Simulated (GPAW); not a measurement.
# A Nb chain with two Sn atoms in line: relaxation, then transmission at several levels

How well does a Nb chain with two Sn atoms in line conduct once its atoms have relaxed, and how much do cheaper levels lose?

Method: GPAW LCAO, PAW setups; relaxation of the junction within the symmetry of its start, lead ends held, in the first sound run; inputs show where later runs differ, in GPAW 26.7.0.

### 1. Set-up

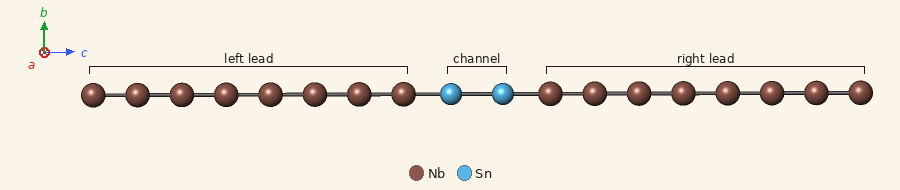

Start, viewed from the side, with the c axis across the page; niobium brown, tin blue.

The cell holds 18 atoms: 16 Nb and 2 Sn. Cell: a = 9.000 Å, b = 9.000 Å, c = 43.035 Å, α = 90.0°, β = 90.0°, γ = 90.0°. Regions: left lead, 8 atoms (8 Nb); channel, 2 atoms (2 Sn); right lead, 8 atoms (8 Nb). Vacuum lies along a and b. The structure is stacked along c, and the current runs across the ab planes.

### 2. Relaxing the atoms

Transmission follows bond lengths closely, so the atoms between the held lead ends are relaxed first, within whatever symmetry the start has.

File run.py:

```python
import json
from ase import Atoms
from ase.constraints import FixAtoms
from ase.optimize import BFGS
from gpaw import GPAW, FermiDirac

device = Atoms(
    ['Nb', 'Nb', 'Nb', 'Nb', 'Nb', 'Nb', 'Nb', 'Nb', 'Sn', 'Sn', 'Nb', 'Nb', 'Nb', 'Nb', 'Nb', 'Nb', 'Nb', 'Nb'],
    positions=[
        [4.50000, 4.50000, 1.17500],
        [4.50000, 4.50000, 3.52500],
        [4.50000, 4.50000, 5.87500],
        [4.50000, 4.50000, 8.22500],
        [4.50000, 4.50000, 10.57500],
        [4.50000, 4.50000, 12.92500],
        [4.50000, 4.50000, 15.27500],
        [4.50000, 4.50000, 17.62500],
        [4.50000, 4.50000, 20.14260],
        [4.50000, 4.50000, 22.89260],
        [4.50000, 4.50000, 25.41020],
        [4.50000, 4.50000, 27.76020],
        [4.50000, 4.50000, 30.11020],
        [4.50000, 4.50000, 32.46020],
        [4.50000, 4.50000, 34.81020],
        [4.50000, 4.50000, 37.16020],
        [4.50000, 4.50000, 39.51020],
        [4.50000, 4.50000, 41.86020]],
    cell=[[9.0, 0.0, 0.0], [0.0, 9.0, 0.0], [0.0, 0.0, 43.0352]],
    pbc=True)

device.set_constraint(FixAtoms([0, 1, 2, 3, 4, 5, 6, 11, 12, 13, 14, 15, 16, 17]))
device.calc = GPAW(mode='lcao', basis='dzp', xc='PBE', h=0.18,
                   kpts={'size': (1, 1, 2), 'gamma': True},
                   symmetry={'tolerance': 1e-3, 'extra_ids': [1, 1, 1, 1, 1, 1, 1, 0, 0, 0, 0, 1, 1, 1, 1, 1, 1, 1]},
                   occupations=FermiDirac(0.1), maxiter=250,
                   mixer=dict(beta=0.1, nmaxold=8, weight=100.0),
                   convergence=dict(density=0.0001), txt='relax.txt')
path = []
opt = BFGS(device, maxstep=0.15)
opt.attach(lambda: path.append((device.get_potential_energy(), device.positions.tolist(), device.get_forces().tolist())))
relaxed = bool(opt.run(fmax=0.05, steps=50))
json.dump(dict(relaxed=relaxed, path=path, positions=device.positions.tolist(), moments=device.get_magnetic_moments().tolist(),
               forces=device.get_forces(apply_constraint=False).tolist()), open('result.json', 'w'))
```

Run with:

```bash
$ OMP_NUM_THREADS=1 OPENBLAS_NUM_THREADS=1 python run.py
```

What it wrote:

```text
Step          Energy          fmax
BFGS:    0      -92.008516        3.560014
BFGS:    1      -92.441294        2.566939
BFGS:    2      -92.833928        0.566797
BFGS:    3      -92.847078        0.474935
BFGS:    4      -92.859534        0.076155
BFGS:    5      -92.859798        0.060044
BFGS:    6      -92.856970        0.235580
BFGS:    7      -92.859716        0.047766
```

Wall time 25 min (1 thread of Arm Neoverse V1, shared host); peak memory 2.3 GiB.

Step by step:

| step | energy less that of the first step (eV) | largest force (eV/Å) |
| --- | --- | --- |
| 1 | 0.0000 | 3.5600 |
| 2 | -0.4378 | 2.5669 |
| 3 | -0.8424 | 0.5668 |
| 4 | -0.8565 | 0.4749 |
| 5 | -0.8702 | 0.0762 |
| 6 | -0.8702 | 0.0600 |
| 7 | -0.8672 | 0.2356 |
| 8 | -0.8700 | 0.0478 |

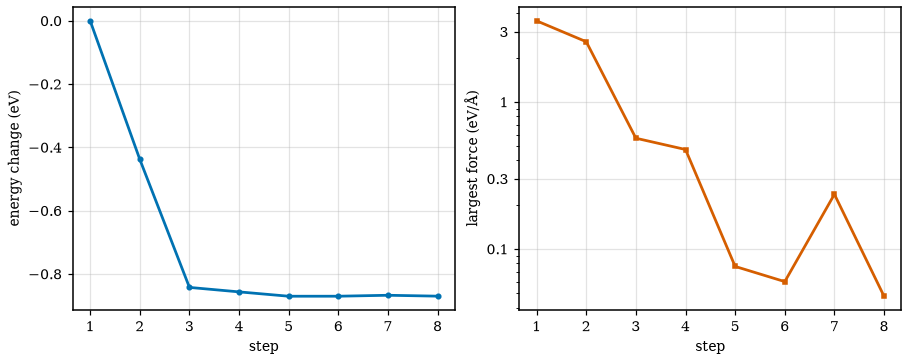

Energy and largest force along the relaxation.

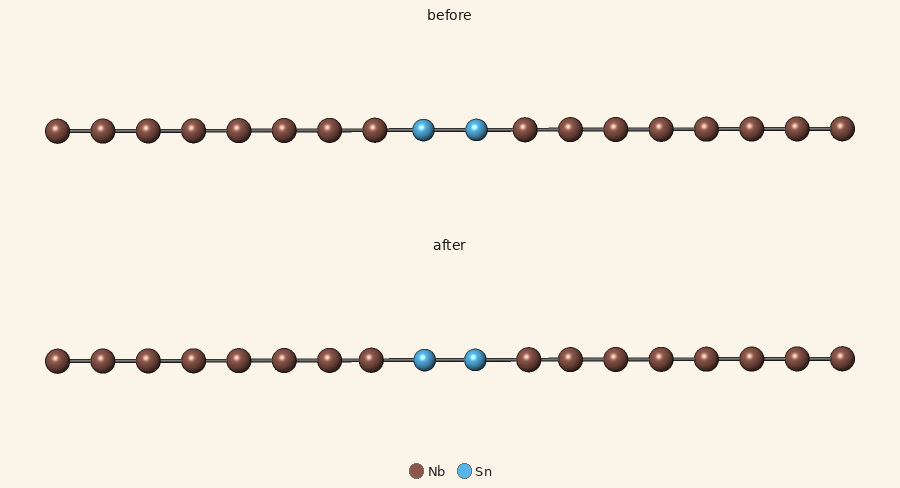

The structure before and after the relaxation, drawn at the same scale.

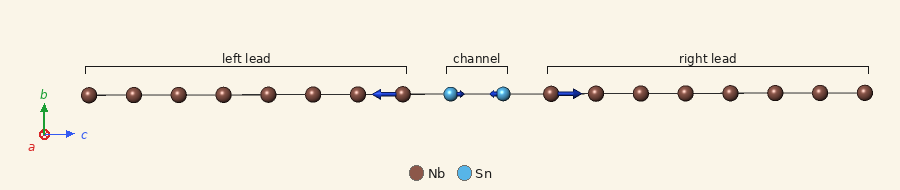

Displacements in the relaxation, exaggerated; the longest in the cell stands for 0.19 Å.

The atoms that moved most (Å):

| atom | dx | dy | dz | length |
| --- | --- | --- | --- | --- |
| Nb8 | 0.000 | 0.000 | -0.190 | 0.190 |
| Nb11 | 0.000 | 0.000 | 0.190 | 0.190 |
| Sn9 | 0.000 | 0.000 | 0.063 | 0.063 |
| Sn10 | 0.000 | 0.000 | -0.063 | 0.063 |

The relaxation lowered the energy of the cell by 0.870 eV (energies extrapolated to zero smearing; the optimiser's log prints free energies). The largest force left on a free atom is 0.048 eV/Å.

### 3. Double-zeta polarised basis

Localised orbitals split the wire into layers that couple to their neighbours alone, which is what the Green's function method needs; double zeta with polarisation is the usual level for numbers.

This step: GPAW LCAO, PAW setups; Landauer transmission from Green's functions with principal layers (ASE), zero bias (GPAW 26.7.0).

File run.py:

```python
import json
import numpy as np
from ase import Atoms
from ase.transport.calculators import TransportCalculator
from gpaw import GPAW, FermiDirac
from gpaw.lcao.tools import get_lcao_hamiltonian
from scipy.linalg import eigh

# The junction with lead layers at both ends, along the third cell vector
device = Atoms(
    ['Nb', 'Nb', 'Nb', 'Nb', 'Nb', 'Nb', 'Nb', 'Nb', 'Sn', 'Sn', 'Nb', 'Nb', 'Nb', 'Nb', 'Nb', 'Nb', 'Nb', 'Nb'],
    positions=[
        [4.50000, 4.50000, 1.17500],
        [4.50000, 4.50000, 3.52500],
        [4.50000, 4.50000, 5.87500],
        [4.50000, 4.50000, 8.22500],
        [4.50000, 4.50000, 10.57500],
        [4.50000, 4.50000, 12.92500],
        [4.50000, 4.50000, 15.27500],
        [4.50000, 4.50000, 17.43530],
        [4.50000, 4.50000, 20.20589],
        [4.50000, 4.50000, 22.82931],
        [4.50000, 4.50000, 25.59990],
        [4.50000, 4.50000, 27.76020],
        [4.50000, 4.50000, 30.11020],
        [4.50000, 4.50000, 32.46020],
        [4.50000, 4.50000, 34.81020],
        [4.50000, 4.50000, 37.16020],
        [4.50000, 4.50000, 39.51020],
        [4.50000, 4.50000, 41.86020]],
    cell=[[9.0, 0.0, 0.0], [0.0, 9.0, 0.0], [0.0, 0.0, 43.0352]],
    pbc=True)

# One principal layer of the lead: the first 5 atoms of the device
lead = Atoms(
    ['Nb', 'Nb', 'Nb', 'Nb', 'Nb'],
    positions=[
        [4.50000, 4.50000, 1.17500],
        [4.50000, 4.50000, 3.52500],
        [4.50000, 4.50000, 5.87500],
        [4.50000, 4.50000, 8.22500],
        [4.50000, 4.50000, 10.57500]],
    cell=[[9.0, 0.0, 0.0], [0.0, 9.0, 0.0], [0.0, 0.0, 11.75]],
    pbc=True)

settings = dict(mode='lcao', basis='dzp', xc='PBE', h=0.2,
                occupations=FermiDirac(0.1), maxiter=250,
                mixer=dict(beta=0.1, nmaxold=8, weight=100.0),
                convergence=dict(density=0.0001))
energies = np.arange(-2, 2 + 1e-9, 0.025)
eta = 0.0001
n1, n2 = 1, 1
# k and -k transmit alike, so half of the mesh across the current serves
mesh = [(i, j) for i in range(n1) for j in range(n2) if (i, j) <= (-i % n1, -j % n2)]
weights = np.array([1 if (i, j) == (-i % n1, -j % n2) else 2 for i, j in mesh]) / (n1 * n2)

# [... helper functions left out ...]
fermi_lead = ground_state(lead, (1, 1, 10), 'lead.txt')
fermi_device = ground_state(device, (1, 1, 2), 'device.txt')
# [... loop over the mesh left out, but for ...]
        # Shift the lead onto the potential of the device's first layer
        shift = ((H[:, 0, 0] - H0[:, 0, 0]) / S0[0, 0]).real.mean()
# [...]
kT = 8.617333e-5 * 300
bias = [0.1, 0.2, 0.5, 1.0, 1.5, 2.0]
# [... integrals and printing left out ...]
```

What it wrote:

```text
basis functions: device 510, principal layer 145
Fermi level: lead -2.3976 eV, device -2.4688 eV; lead shifted by 0.0048 eV
largest coupling past the next layer 3.08e-07 eV, largest misfit of the first layer 0.032 eV
  E-E_F (eV)   T (one spin)  [channel counts left out]
    -2.000    9.9439e-01
    -1.975    9.9142e-01
    -1.950    9.8801e-01
    -1.925    9.8419e-01
    -1.900    9.8000e-01
    -1.875    9.7547e-01
    -1.850    9.7064e-01
    -1.825    9.6552e-01
    -1.800    9.6017e-01
    -1.775    9.5461e-01
    -1.750    9.4888e-01
    -1.725    9.4302e-01
    -1.700    9.3708e-01
    -1.675    9.3110e-01
    -1.650    9.2514e-01
    -1.625    9.1925e-01
[...]
1.825    6.9024e-01
     1.850    6.9800e-01
     1.875    7.0585e-01
     1.900    7.1377e-01
     1.925    7.2175e-01
     1.950    7.2978e-01
     1.975    7.3786e-01
     2.000    7.4596e-01
conductance at 300 K: 1.1939 G0 a cell; thermopower 15.03 uV/K
current from the zero-bias T(E) at 0.1 V: 9.295 uA
current from the zero-bias T(E) at 0.2 V: 18.856 uA
current from the zero-bias T(E) at 0.5 V: 51.314 uA
current from the zero-bias T(E) at 1.0 V: 103.72 uA
current from the zero-bias T(E) at 1.5 V: 135.74 uA
current from the zero-bias T(E) at 2.0 V: 171.2 uA
```

Run time: 6 min. Hardware: 1 thread; peak memory 1.7 GiB.

This step gave:

* conductance: 1.194 G₀
* thermopower: 15.03 μV/K
* largest coupling past the next principal layer: 3.08e-7 eV
* largest misfit of the first principal layer: 0.03189 eV
* shift that aligns the lead: 0.004836 eV
* basis functions of the junction: 510
* basis functions of a principal layer: 145
* transmission at the Fermi level (one spin): 1.178

One spin. The transmission, zone mean by energy, zero at the Fermi level:

| energy (eV) | transmission, zone mean |
| --- | --- |
| -2.0000 | 0.994 |
| -1.7500 | 0.949 |
| -1.5000 | 0.892 |
| -1.2500 | 0.435 |
| -1.0000 | 0.384 |
| -0.7500 | 0.481 |
| -0.5000 | 1.07 |
| -0.3000 | 2.37 |
| -0.2500 | 2.26 |
| 0.0000 | 1.18 |
| 0.2500 | 0.882 |
| 0.5000 | 0.868 |
| 0.7500 | 1.08 |
| 1.0000 | 1.82 |
| 1.2000 | 2.52 |
| 1.2500 | 2.42 |
| 1.5000 | 1.20 |
| 1.7500 | 0.668 |
| 2.0000 | 0.746 |

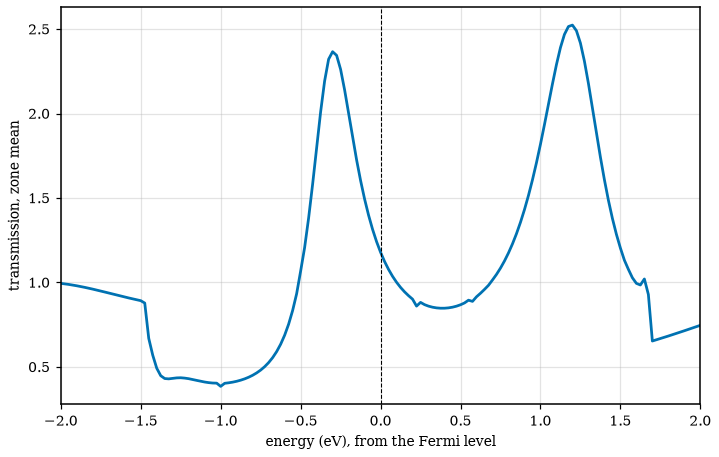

Transmission, zone mean, plotted against energy.

Not self-consistent under bias; the bias window is split evenly. Table of current through one cell, from the zero-bias transmission by bias:

| bias (V) | current through one cell, from the zero-bias transmission (μA) |
| --- | --- |
| 0.100 | 9.29 |
| 0.200 | 18.9 |
| 0.500 | 51.3 |
| 1.000 | 104 |
| 1.500 | 136 |
| 2.000 | 171 |

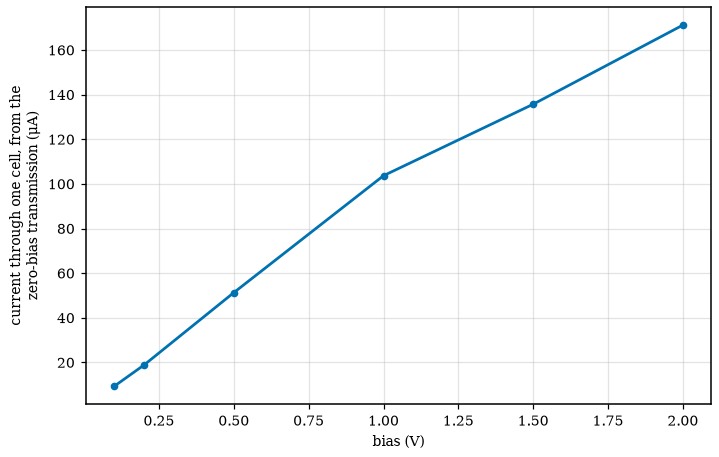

Current through one cell, from the zero-bias transmission, plotted against bias.

The transmission of the three most open eigenchannels by energy, zero at the Fermi level:

| energy (eV) | channel 1 | channel 2 | channel 3 |
| --- | --- | --- | --- |
| -2.0000 | 0.991 | 0.00154 | 0.00154 |
| -1.7500 | 0.944 | 0.00234 | 0.00234 |
| -1.5000 | 0.884 | 0.00399 | 0.00399 |
| -1.2500 | 0.420 | 0.00749 | 0.00749 |
| -1.0000 | 0.367 | 0.00845 | 0.00845 |
| -0.7500 | 0.362 | 0.0597 | 0.0597 |
| -0.5000 | 0.381 | 0.343 | 0.343 |
| -0.2500 | 0.944 | 0.944 | 0.374 |
| 0.0000 | 0.400 | 0.400 | 0.379 |
| 0.2500 | 0.405 | 0.238 | 0.238 |
| 0.5000 | 0.428 | 0.220 | 0.220 |
| 0.7500 | 0.459 | 0.313 | 0.313 |
| 1.0000 | 0.661 | 0.661 | 0.496 |
| 1.2500 | 0.937 | 0.937 | 0.543 |
| 1.5000 | 0.599 | 0.302 | 0.302 |
| 1.7500 | 0.668 | 1.9e-6 | 2.7e-9 |
| 2.0000 | 0.746 | 9.1e-6 | 3.3e-11 |

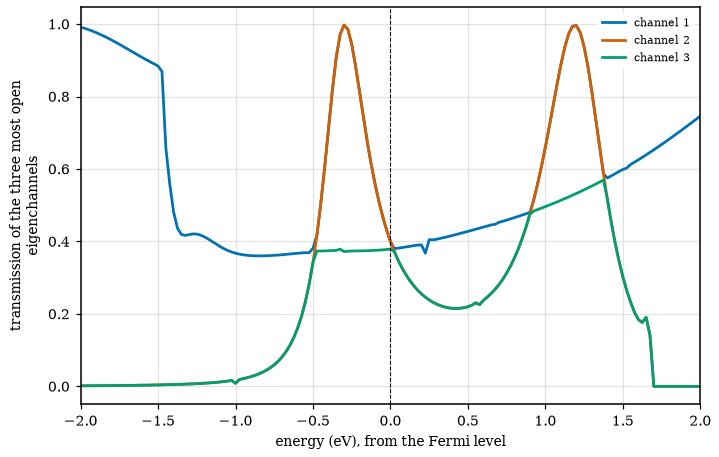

Transmission of the three most open eigenchannels, plotted against energy.

Couplings past the next layer reach 3.1e-7 eV, small enough to drop; the matrix elements of the cell's first layer differ from the bulk lead's by up to 0.032 eV. That layer keeps its own values in the calculation, and only beyond it is the lead taken as perfect. The Fermi levels of lead and junction count from different zeros of potential, one for each periodic cell; with both set to zero, the small remaining shift is what aligns them. By hand: G = 1.194 × 77.48 μS = 92.5 μS, a resistance of 10.8 kΩ; at 0.1 V a linear junction would pass 9.25 μA, and the integral over the bias window gives 9.29 μA. Mott's formula, S = -(π²/3)(k_B²T/e) d ln T/dE, has the prefactor 7.33 μV/K·eV at 300 K; T = 1.241 at -0.025 eV and 1.124 at 0.025 eV give a slope of -1.99 per eV and S = 14.6 μV/K, beside 15.0 μV/K from the thermal integral, which interpolates the same grid.

### 4. GPAW, szp: basis = "szp(dzp)"

The second zeta is dropped, the polarisation orbitals stay.

run.py: that of step 3 with these lines changed.

```diff
@@ -45,3 +45,3 @@
 
-settings = dict(mode='lcao', basis='dzp', xc='PBE', h=0.2,
+settings = dict(mode='lcao', basis='szp(dzp)', xc='PBE', h=0.2,
                 occupations=FermiDirac(0.1), maxiter=250,
```

What it wrote:

```text
basis functions: device 284, principal layer 80
Fermi level: lead -2.5972 eV, device -2.6927 eV; lead shifted by 0.0011 eV
largest coupling past the next layer 3.00e-07 eV, largest misfit of the first layer 0.027 eV
  E-E_F (eV)   T (one spin)  [channel counts left out]
    -2.000    1.0015e+00
    -1.975    1.0018e+00
    -1.950    1.0018e+00
    -1.925    1.0015e+00
    -1.900    1.0008e+00
    -1.875    9.9981e-01
    -1.850    9.9852e-01
    -1.825    9.9693e-01
    -1.800    9.9506e-01
    -1.775    9.9291e-01
    -1.750    9.9049e-01
    -1.725    9.8781e-01
    -1.700    9.8488e-01
    -1.675    9.8171e-01
    -1.650    9.7832e-01
    -1.625    9.7471e-01
[...]
1.825    1.0157e+00
     1.850    1.0041e+00
     1.875    1.0016e+00
     1.900    1.0035e+00
     1.925    6.9947e-01
     1.950    7.0730e-01
     1.975    7.1528e-01
     2.000    7.2339e-01
conductance at 300 K: 1.2741 G0 a cell; thermopower 17.15 uV/K
current from the zero-bias T(E) at 0.1 V: 9.9268 uA
current from the zero-bias T(E) at 0.2 V: 20.179 uA
current from the zero-bias T(E) at 0.5 V: 54.794 uA
current from the zero-bias T(E) at 1.0 V: 103.64 uA
current from the zero-bias T(E) at 1.5 V: 133.92 uA
current from the zero-bias T(E) at 2.0 V: 167.6 uA
```

It took 3.6 min on 1 thread; peak memory 1.6 GiB.

Numbers from this step:

```
conductance                                    : 1.274 G₀
thermopower                                    : 17.15 μV/K
largest coupling past the next principal layer : 3.00e-7 eV
largest misfit of the first principal layer    : 0.02671 eV
shift that aligns the lead                     : 0.001131 eV
basis functions of the junction                : 284
basis functions of a principal layer           : 80
transmission at the Fermi level (one spin)     : 1.255
```

One spin. Table of transmission, zone mean by energy, zero at the Fermi level:

| energy (eV) | transmission, zone mean |
| --- | --- |
| -2.0000 | 1.00 |
| -1.7500 | 0.990 |
| -1.5000 | 0.953 |
| -1.2500 | 0.549 |
| -1.0000 | 0.415 |
| -0.7500 | 0.458 |
| -0.5000 | 0.870 |
| -0.2500 | 2.38 |
| 0.0000 | 1.25 |
| 0.2500 | 0.892 |
| 0.5000 | 0.871 |
| 0.7500 | 1.06 |
| 1.0000 | 1.63 |
| 1.2500 | 2.54 |
| 1.5000 | 1.71 |
| 1.7500 | 1.08 |
| 2.0000 | 0.723 |

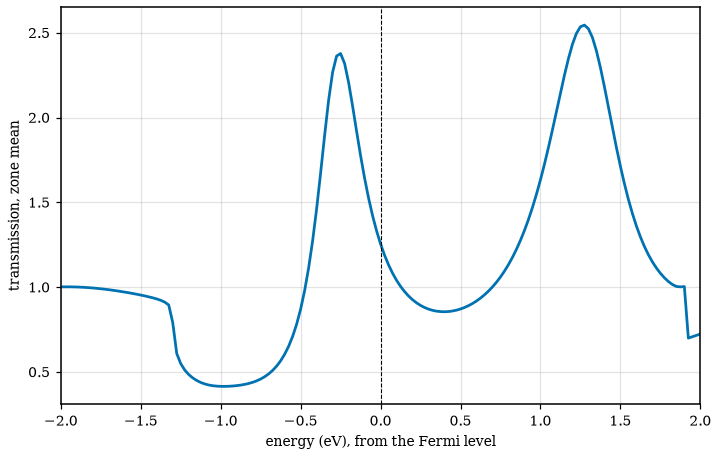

Transmission, zone mean, plotted against energy.

Not self-consistent under bias; the bias window is split evenly. Table of current through one cell, from the zero-bias transmission by bias:

| bias (V) | current through one cell, from the zero-bias transmission (μA) |
| --- | --- |
| 0.100 | 9.93 |
| 0.200 | 20.2 |
| 0.500 | 54.8 |
| 1.000 | 104 |
| 1.500 | 134 |
| 2.000 | 168 |

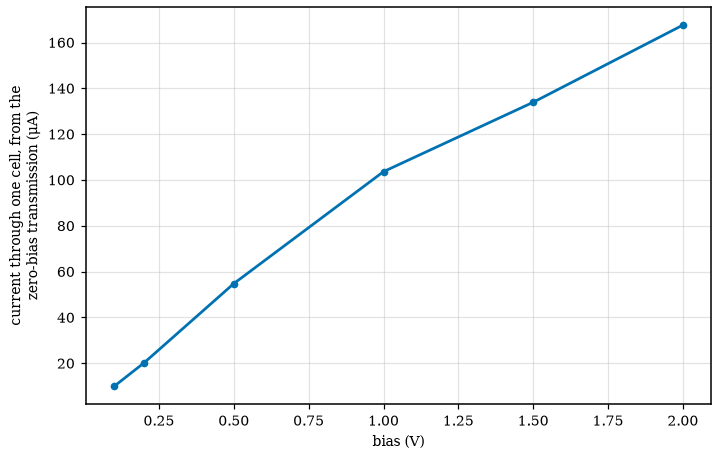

Current through one cell, from the zero-bias transmission, plotted against bias.

Table of transmission of the three most open eigenchannels by energy, zero at the Fermi level:

| energy (eV) | channel 1 | channel 2 | channel 3 |
| --- | --- | --- | --- |
| -2.000 | 0.999 | 0.00150 | 0.00150 |
| -1.500 | 0.946 | 0.00352 | 0.00352 |
| -1.000 | 0.386 | 0.0147 | 0.0147 |
| -0.500 | 0.369 | 0.250 | 0.250 |
| 0.000 | 0.431 | 0.431 | 0.392 |
| 0.500 | 0.432 | 0.220 | 0.220 |
| 1.000 | 0.563 | 0.563 | 0.507 |
| 1.500 | 0.593 | 0.560 | 0.560 |
| 2.000 | 0.723 | 6.0e-6 | 3.8e-10 |

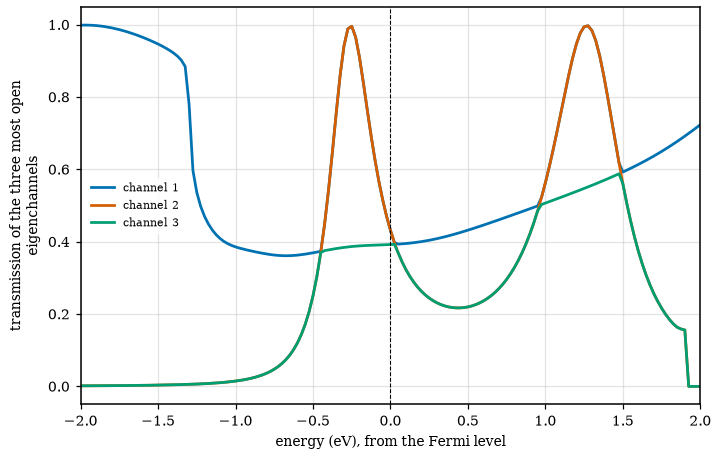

Transmission of the three most open eigenchannels, plotted against energy.

The conductance, 1.27 G₀, lies 6.7 % above that of the dzp run.

(Continued in part 2 of 3.)

[Logs are printed without paths, hosts, clocks, repeated set-up lines and the standing remarks that a program may print on its own settings, such as how far it seeks lower states.]

[Hosts, paths, dates, database ids (printed as entryN), source tags and the programs' standing remarks are cut or masked in the printed files.]
